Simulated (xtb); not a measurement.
## Frequency calculation of PH$_{4}$ (charge +1)

- system: PH$_{4}$ (phosphonium), charge +1, SMILES [PH4+]
- method: GFN1-xTB, GBSA solvent benzene (xtb 6.7.1)

The geometry was optimised with GFN1-xTB/GBSA(benzene).

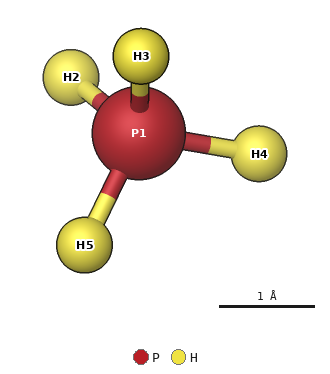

*The input geometry (ball-and-stick view, seen at a tilt; atoms are numbered from 1 in the order of the input).*

Input file (geom.xyz):
```
5
H4P
P     -0.00006    -0.00030    -0.00014
H     -0.45857    -0.93833    -0.85872
H      0.96823    -0.53462     0.77714
H     -1.01574     0.43245     0.77988
H      0.50621     1.04081    -0.69816
```

Run on 1 thread of Arm Neoverse V1, 24 GiB of memory available, shared host.

Run as:
```bash
xtb geom.xyz --gbsa benzene --cma --dipole --gfn 1 --hess -c 1 -u 0 --parallel 1 > xtb.out 2> xtb.err
```

Log:
```
* xtb version 6.7.1
   ID    Z sym.   atoms
    1   15 P      1
    2    1 H      2-5

           -------------------------------------------------
          |                Calculation Setup                |
           -------------------------------------------------

          program call               : xtb geom.xyz --gbsa benzene --cma --dipole --gfn 1 --hess -c 1 -u 0 --parallel 1
          coordinate file            : geom.xyz
          omp threads                :                     1

           -------------------------------------------------
          |                 G F N 1 - x T B                 |
           -------------------------------------------------

      * Hamiltonian:
        H0-scaling (s, p, d)           1.850000    2.250000    2.000000
        zeta-weighting                 0.000000
      * Dispersion:
        s8                             2.400000
        a1                             0.630000
        a2                             5.000000
        s9                             0.000000
      * Repulsion:
        kExp                           1.500000
        rExp                           1.000000
      * Coulomb:
        alpha                          2.000000
        third order                    atomic
        anisotropic                    false
      * Halogen bond correction:
        rad-scale                      1.300000
        damping                        0.440000

      * Solvation model:               GBSA
        Solvent                        benzene
        Parameter file                 internal GFN1-xTB/GBSA
        Dielectric constant                7.0000E+00
        Reference state                gsolv [1 M gas/solution]
        Free energy shift                  4.2288E-03 Eh       2.6536E+00 kcal/mol
        Temperature                        2.9815E+02 K
        Density                            8.6700E-01 kg/L
        Solvent mass                       7.8110E+01 g/mol
        Interaction kernel             Still
        Born radius scaling (c1)           1.5977E+00
        Born radii integrator          GBOBC
        Born offset                        5.3290E-02 a0       1.0070E-01 AA
        H-bond correction              false
        Ion screening                  false
        Surface tension                    1.0000E-05 Eh       1.5569E+01 dyn/cm
        Grid points                               230 per atom

          ...................................................
          :                      SETUP                      :
          :.................................................:
          :  # basis functions                  18          :
          :  # atomic orbitals                  17          :
          :  # shells                           11          :
          :  # electrons                         8          :
          :  # halogen bonds                     0          :
          :  max. iterations                   250          :
          :  Hamiltonian                  GFN1-xTB          :
          :  restarted?                      false          :
          :  GBSA solvation                   true          :
          :  PC potential                    false          :
          :  electronic temp.          300.0000000     K    :
          :  accuracy                    1.0000000          :
          :  -> integral cutoff          0.2500000E+02      :
          :  -> integral neglect         0.1000000E-07      :
          :  -> SCF convergence          0.1000000E-05 Eh   :
          :  -> wf. convergence          0.2000000E-04 e    :
          :  Broyden damping             0.4000000          :
          :  net charge                          1          :
          :  unpaired electrons                  0          :
          ...................................................

 iter      E             dE          RMSdq      gap      omega  full diag
   1     -4.4328839 -0.443288E+01  0.153E+00    9.13       0.0  T
   2     -4.4381265 -0.524260E-02  0.118E+00    8.77       1.0  T
   3     -4.4388946 -0.768121E-03  0.628E-01    8.87       1.0  T
   4     -4.4389150 -0.203422E-04  0.520E-03    8.85       8.6  T
   5     -4.4389150 -0.145253E-07  0.436E-03    8.85      10.3  T
   6     -4.4389150 -0.208731E-07  0.171E-04    8.85     261.7  T
   7     -4.4389150 -0.183440E-09  0.719E-06    8.85    6217.6  T

   *** convergence criteria satisfied after 7 iterations ***

         #    Occupation            Energy/Eh            Energy/eV
      -------------------------------------------------------------
         1        2.0000           -0.9204802             -25.0475
         2        2.0000           -0.6441339             -17.5278
         3        2.0000           -0.6440838             -17.5264
         4        2.0000           -0.6440675             -17.5260 (HOMO)
         5                         -0.3189082              -8.6779 (LUMO)
         6                         -0.3188818              -8.6772
         7                         -0.3188012              -8.6750
         8                         -0.2202012              -5.9920
         9                         -0.2202012              -5.9920
       ...                                ...                  ...
        17                          1.2438453              33.8468
      -------------------------------------------------------------
                  HL-Gap            0.3251594 Eh            8.8480 eV
             Fermi-level           -0.4814878 Eh          -13.1020 eV

 SCC (total)                   0 d,  0 h,  0 min,  0.002 sec
 SCC setup                      ...        0 min,  0.000 sec (  6.443%)
 Dispersion                     ...        0 min,  0.000 sec (  0.613%)
 classical contributions        ...        0 min,  0.000 sec (  0.239%)
 integral evaluation            ...        0 min,  0.000 sec ( 22.132%)
 iterations                     ...        0 min,  0.001 sec ( 35.927%)
 molecular gradient             ...        0 min,  0.001 sec ( 31.383%)
 printout                       ...        0 min,  0.000 sec (  2.526%)

         :::::::::::::::::::::::::::::::::::::::::::::::::::::
         ::                     SUMMARY                     ::
         :::::::::::::::::::::::::::::::::::::::::::::::::::::
         :: total energy              -4.389210251471 Eh    ::
         :: w/o Gsasa/hb/shift        -4.386878454289 Eh    ::
         :: gradient norm              0.000130648212 Eh/a0 ::
         :: HOMO-LUMO gap              8.848036981795 eV    ::
         ::.................................................::
         :: SCC energy                -4.438915005954 Eh    ::
         :: -> electrostatic           0.145240461016 Eh    ::
         :: -> Gsolv                  -0.092456406252 Eh    ::
         ::    -> Gelec               -0.090124609070 Eh    ::
         ::    -> Gsasa               -0.006560570178 Eh    ::
         ::    -> Ghb                  0.000000000000 Eh    ::
         ::    -> Gshift               0.004228772997 Eh    ::
         :: repulsion energy           0.050449750870 Eh    ::
         :: dispersion energy         -0.000744996387 Eh    ::
         :: halogen bond corr.         0.000000000000 Eh    ::
         :: add. restraining           0.000000000000 Eh    ::
         :: total charge               1.000000000000 e     ::
         :::::::::::::::::::::::::::::::::::::::::::::::::::::

           -------------------------------------------------
          |                Numerical Hessian                |
           -------------------------------------------------
step length          :   0.00500
SCC accuracy         :   0.30000
Hessian scale factor :   1.00000
frozen atoms in %    :   0.00000    0
RMS gradient         :   0.00013
estimated CPU  time      0.00 min

writing file <hessian>, containing the non-mass-weighted Hessian matrix in atomic units (Eₕ/Bohr²).

 projected vibrational frequencies (cm⁻¹)
eigval :       -0.00    -0.00    -0.00    -0.00     0.00     0.00
eigval :      866.38   877.68   878.93  1075.83  1081.38  2516.65
eigval :     2609.15  2609.82  2610.32
           -------------------------------------------------
          |                Property Printout                |
           -------------------------------------------------

    * Orbital Energies and Occupations

         #    Occupation            Energy/Eh            Energy/eV
      -------------------------------------------------------------
         1        2.0000           -0.9204800             -25.0475
         2        2.0000           -0.6441338             -17.5278
         3        2.0000           -0.6440837             -17.5264
         4        2.0000           -0.6440674             -17.5260 (HOMO)
         5                         -0.3189080              -8.6779 (LUMO)
         6                         -0.3188816              -8.6772
         7                         -0.3188011              -8.6750
         8                         -0.2202010              -5.9920
         9                         -0.2202010              -5.9920
        10                         -0.1712338              -4.6595
        11                         -0.1665302              -4.5315
        12                         -0.1665113              -4.5310
        13                         -0.1665061              -4.5309
        14                          0.0948383               2.5807
        15                          1.2434690              33.8365
       ...                                ...                  ...
        17                          1.2438454              33.8468
      -------------------------------------------------------------
                  HL-Gap            0.3251594 Eh            8.8480 eV
             Fermi-level           -0.4814877 Eh          -13.1019 eV

  Mulliken/CM5 charges         n(s)   n(p)   n(d)
     1      0.04542 -0.32969   1.716  3.187  0.051
     2      0.23875  0.33253   0.761  0.000  0.000
     3      0.23864  0.33242   0.761  0.000  0.000
     4      0.23861  0.33238   0.761  0.000  0.000
     5      0.23859  0.33235   0.761  0.000  0.000

Wiberg/Mayer (AO) data.
largest (>0.10) Wiberg bond orders for each atom

 ---------------------------------------------------------------------------
     #   Z sym  total        # sym  WBO       # sym  WBO       # sym  WBO
 ---------------------------------------------------------------------------
     1  15      3.468 --     5      0.867     4      0.867     3      0.867
                             2      0.867
     2   1      0.939 --     1      0.867
     3   1      0.939 --     1      0.867
     4   1      0.939 --     1      0.867
     5   1      0.939 --     1      0.867
 ---------------------------------------------------------------------------

Topologies differ in total number of bonds
Writing topology from bond orders to xtbtopo.mol

 dipole moment from electron density (au)
     X       Y       Z
   0.0006  -0.0003  -0.0001  total (Debye):    0.002

           -------------------------------------------------
          |               Frequency Printout                |
           -------------------------------------------------
 projected vibrational frequencies (cm⁻¹)
eigval :       -0.00    -0.00    -0.00    -0.00     0.00     0.00
eigval :      866.38   877.68   878.93  1075.83  1081.38  2516.65
eigval :     2609.15  2609.82  2610.32
 reduced masses (amu)
    1:      1.10    2:      1.18    3:      1.24    4:      2.74    5:      5.31    6:      3.38
    7:      1.09    8:      1.09    9:      1.09   10:      1.01   11:      1.01   12:      1.01
   13:      1.05   14:      1.05   15:      1.05
 IR intensities (km·mol⁻¹)
    1:      2.85    2:      4.75    3:      6.19    4:     20.57    5:     26.34    6:     22.82
    7:      0.02    8:      0.03    9:      0.03   10:      0.00   11:      0.00   12:      0.00
   13:     26.22   14:     26.21   15:     26.19
 Raman intensities (Ä⁴*amu⁻¹)
Molecule has the following symmetry elements: 4*(C3) 3*(C2) 3*(S4) 6*(sigma)
It seems to be the Td point group
    1:      0.00    2:      0.00    3:      0.00    4:      0.00    5:      0.00    6:      0.00
    7:      0.00    8:      0.00    9:      0.00   10:      0.00   11:      0.00   12:      0.00
   13:      0.00   14:      0.00   15:      0.00
 output can be read by thermo (or use thermo option).
 writing <g98.out> molden fake output.
 recommended (thermochemical) frequency scaling factor: 1.0
           -------------------------------------------------
          |             Thermodynamic Functions             |
           -------------------------------------------------

td  symmetry found (for desy threshold:  0.10E+00) used in thermo

          ...................................................
          :                      SETUP                      :
          :.................................................:
          :  # frequencies                           9      :
          :  # imaginary freq.                       0      :
          :  linear?                             false      :
          :  only rotor calc.                    false      :
          :  symmetry                               td      :
          :  rotational number                      12      :
          :  scaling factor                  1.0000000      :
          :  rotor cutoff                   50.0000000 cm⁻¹ :
          :  imag. cutoff                  -20.0000000 cm⁻¹ :
          :.................................................:

    mode    ω/cm⁻¹     T·S(HO)/kcal·mol⁻¹    T·S(FR)/kcal·mol⁻¹   T·S(vib)
   ------------------------------------------------------------------------
   ------------------------------------------------------------------------

   temp. (K)  partition function   enthalpy   heat capacity  entropy
                                   cal/mol     cal/K/mol   cal/K/mol   J/K/mol
 298.15  VIB   1.06                  146.144      2.211      0.600
         ROT   69.3                  888.727      2.981     11.403
         INT   73.2                 1034.871      5.191     12.004
         TR   0.634E+25             1481.212      4.968     36.589
         TOT                        2516.0837    10.1594    48.5929   203.3127

       T/K    H(0)-H(T)+PV         H(T)/Eh          T*S/Eh         G(T)/Eh
   ------------------------------------------------------------------------
    298.15    0.400963E-02    0.384695E-01    0.230881E-01    0.153815E-01
   ------------------------------------------------------------------------

         :::::::::::::::::::::::::::::::::::::::::::::::::::::
         ::                  THERMODYNAMIC                  ::
         :::::::::::::::::::::::::::::::::::::::::::::::::::::
         :: total free energy          -4.373828770699 Eh   ::
         ::.................................................::
         :: total energy               -4.389210251434 Eh   ::
         :: zero point energy           0.034459896911 Eh   ::
         :: G(RRHO) w/o ZPVE           -0.019078416175 Eh   ::
         :: G(RRHO) contrib.            0.015381480735 Eh   ::
         :::::::::::::::::::::::::::::::::::::::::::::::::::::

           -------------------------------------------------
          | TOTAL ENERGY               -4.389210251434 Eh   |
          | TOTAL ENTHALPY             -4.350740719897 Eh   |
          | TOTAL FREE ENERGY          -4.373828770699 Eh   |
          | GRADIENT NORM               0.000130647172 Eh/α |
          | HOMO-LUMO GAP               8.848038318775 eV   |
           -------------------------------------------------

------------------------------------------------------------------------
------------------------------------------------------------------------
 total:
 *  cpu-time:     0 d,  0 h,  0 min,  0.048 sec
 * ratio c/w:     1.000 speedup
 SCF:
 *  cpu-time:     0 d,  0 h,  0 min,  0.002 sec
 * ratio c/w:     1.000 speedup
 analytical hessian:
 *  cpu-time:     0 d,  0 h,  0 min,  0.042 sec
 * ratio c/w:     1.000 speedup
```

File vibspectrum:
```
$vibrational spectrum
#  mode     symmetry     wave number   IR intensity    selection rules
#                         cm**(-1)      (km*mol⁻¹)        IR
     1                      -0.00         0.00000          -
     2                      -0.00         0.00000          -
     3                      -0.00         0.00000          -
     4                      -0.00         0.00000          -
     5                       0.00         0.00000          -
     6                       0.00         0.00000          -
     7        a            866.38         0.02343         YES
     8        a            877.68         0.02547         YES
     9        a            878.93         0.02565         YES
    10        a           1075.83         0.00001         NO
    11        a           1081.38         0.00001         NO
    12        a           2516.65         0.00121         NO
    13        a           2609.15        26.21500         YES
    14        a           2609.82        26.20617         YES
    15        a           2610.32        26.18828         YES
$end
```

Standard error:
```
normal termination of xtb
```

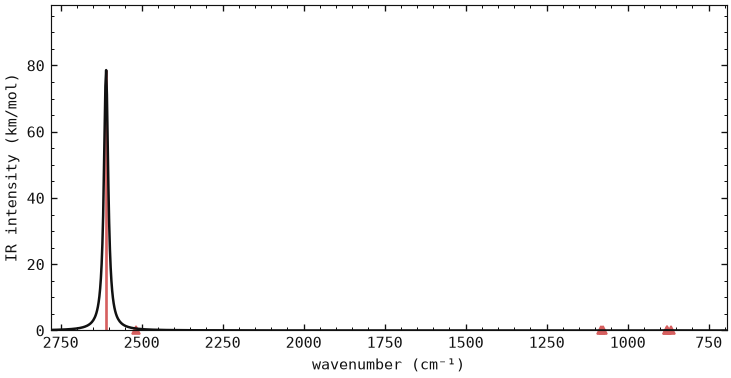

*Harmonic infrared spectrum, unscaled: sticks (degenerate modes added up, dark ones marked on the axis) with a Lorentzian envelope of 16 cm⁻¹ full width, scaled to the tallest stick.*

9 modes from 866 to 2610 cm⁻¹, none imaginary. The strongest line is at 2610 cm⁻¹ (79 km/mol). All modes, in cm⁻¹ (km/mol): 866 (0.0), 878 (0.0), 879 (0.0), 1076 (0.0), 1081 (0.0), 2517 (0.0), 2609 (26), 2610 (26), 2610 (26).

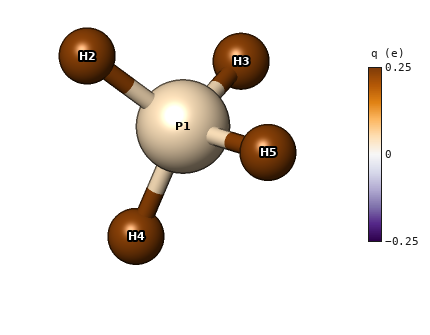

*Mulliken charges, as the colour of each atom (ball-and-stick view, seen at a tilt; atoms are numbered from 1 in the order of the input).*

By element: P +0.05 and H +0.24 e.

Results in brief:

```tsv
quantity	value
outcome	converged
electrons treated	8
total energy	−4.389210 hartree
dispersion energy	−0.000745 hartree
solvation energy	−0.092456 hartree
basis functions	18
HOMO	−17.53 eV
LUMO	−8.68 eV
zero-point energy	0.034460 hartree
wavenumbers, lowest and highest	866 and 2610 cm⁻¹
peak memory	0.075 GiB
```
